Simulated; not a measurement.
# Al/BaSnO₃/FeCo, plane by plane

A film of BaSnO₃ between Al and FeCo, with empty space beyond the electrodes. The atoms were relaxed with PBE.

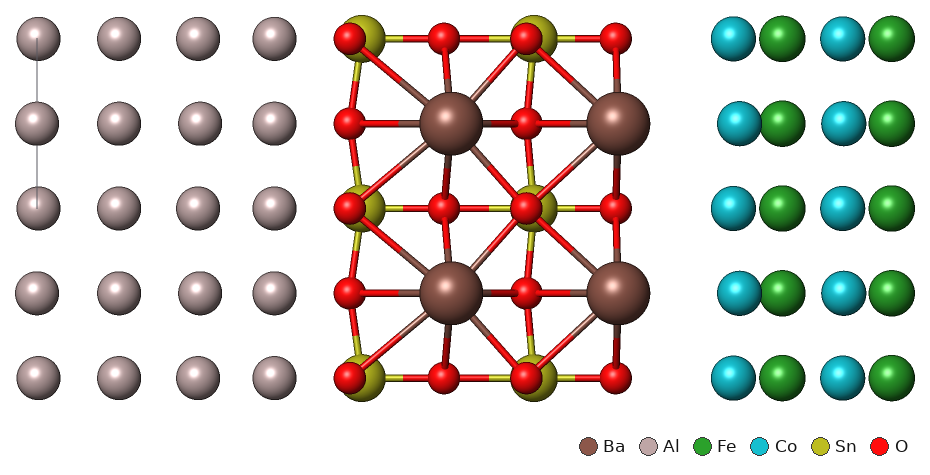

BaSnO₃ has the perovskite structure here. Left to right the picture shows four planes of Al, four planes that hold Ba, Sn and O, and four planes of FeCo. From its first to its last plane the BaSnO₃ film measures 6.50 Å. Next to it the electrodes' nearest planes stand 1.96 Å away on the left and 2.95 Å on the right. The film's planes are no longer flat: the atoms of one plane differ in height by up to 0.30 Å. To share one net in the plane, the materials are stretched (+) or compressed (−) along the interface: Al by +3.7 % and FeCo by +4.3 %.

| plane | atoms | distance to the next (Å) |
| --- | --- | --- |
| 1 | 2 Al | 2.01 |
| 2 | 2 Al | 1.98 |
| 3 | 2 Al | 1.86 |
| 4 | 2 Al | 1.96 |
| 5 | 2 O and 1 Sn | 2.32 |
| 6 | 1 O and 1 Ba | 2.01 |
| 7 | 2 O and 1 Sn | 2.18 |
| 8 | 1 O and 1 Ba | 2.95 |
| 9 | 2 Co | 1.13 |
| 10 | 2 Fe | 1.50 |
| 11 | 2 Co | 1.20 |
| 12 | 2 Fe |  |

The run (relaxation of atoms, PBE, spin-polarised, BaAl4Fe2Co2SnO3, 26 atoms, k-mesh 6×6×1, cutoff 420 eV) took 16 s on 1 × NVIDIA GB200 with 8 threads of Arm Neoverse V2, shared host.
